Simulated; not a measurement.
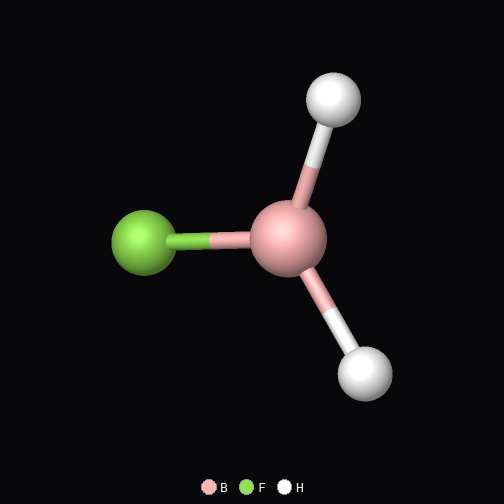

Sticks follow a distance rule. Harmonic vibrations computed with RKS PBE0-D4/def2-TZVP at a stationary point of the same level.

How many imaginary frequencies does it have?

Answer. A minimum: no imaginary frequency, and the lowest mode lies at 1017 cm⁻¹.

How many vibrational modes are there, and where do they lie?

Answer. 6 modes: 1017, 1079, 1180, 1362, 2572, 2677 cm⁻¹.

Run time: the PBE0-D4/def2-TZVP vibrational analysis behind this (4 atoms in its input) took 2.9 s of wall time on 2 threads (processor not recorded). The program was a development build.
